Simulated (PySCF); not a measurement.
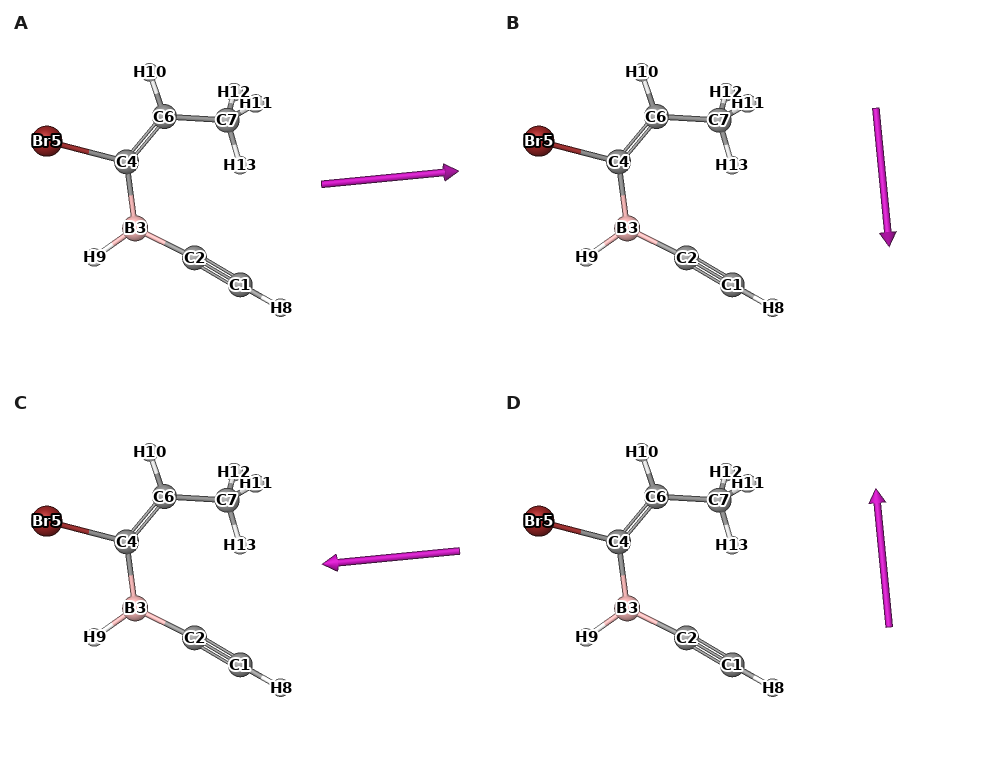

The same molecule four times, each with an arrow. The computed structure is the end point of a GFN2-xTB optimisation. No frequency run is at hand to confirm it as a minimum. Properties computed with ωB97X-D/def2-SVPD, gas phase (PySCF 2.14.0).

Question: Which arrow points along the dipole moment, from the negative to the positive end?

Answer: A. The dipole moment is 3.31 D; it points from the side of Br5 to the side of H8 (the outermost atoms at the two ends).

The geometry is semi-empirical. Around B, Br such bond lengths and angles can be off by a tenth of an ångström or more and by several degrees, and values that hang on the shape move with them.

The TDDFT wB97X-D/def2-SVPD run behind this (13 atoms in its input) took 61 s of wall time on one thread of Arm Neoverse V1, with a peak memory of 0.88 GiB. The host was shared with other jobs.
